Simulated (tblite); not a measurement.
# C8H10OSi2: the cost of one run

Programs: tblite 0.8.0 and PySCF 2.14.0, with density-fitted response routines of our own. Each step states its level of theory. These are calculated values for one molecule, in the gas phase or a continuum, unless marked as measured. Atoms are numbered from 0 throughout.

## 1. The starting structure

21 atoms, charge 0, multiplicity 1; geometry from: force field or distance geometry start.

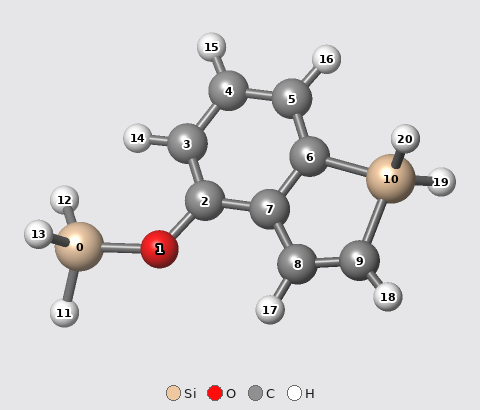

As it starts; silicon light orange, oxygen red, carbon grey, hydrogen white, atoms numbered.

## 2. Geometry optimisation with GFN2-xTB

What the job is given:

```
{"job": {"kind": "relax", "xc": "GFN2-xTB", "basis": "xTB"}, "charge": 0, "multiplicity": 1}
Si     3.525100     0.604400    -0.482500
O      1.826600     0.863900    -0.591800
C      0.835200     0.068900    -0.071700
C      1.187800    -1.059900     0.594700
C      0.286300    -1.943000     1.167100
C     -1.052900    -1.633000     1.011400
C     -1.406300    -0.491100     0.332900
C     -0.535200     0.406800    -0.227900
C     -1.101500     1.513100    -0.887600
C     -2.421000     1.612400    -0.902700
Si    -3.121300     0.145100     0.000000
H      4.084900     1.061400    -1.777700
H      3.946600    -0.757600    -0.257700
H      4.044000     1.496100     0.589300
H      2.237500    -1.283200     0.708600
H      0.629300    -2.807600     1.686100
H     -1.807600    -2.278700     1.433800
H     -0.500300     2.303800    -1.387100
H     -3.009700     2.376600    -1.342600
H     -3.896700    -0.721000    -0.850500
H     -3.759500     0.539700     1.255300
```

Command:

```console
$ OMP_NUM_THREADS=1 python probes_run.py task.json out
```

This one command runs all jobs of the session in turn.

**Question.** How long does this first job take on 1 thread of Arm Neoverse V1, shared host, and how much memory does it need?

About 1.7 s, with a peak of 0.18 GiB.
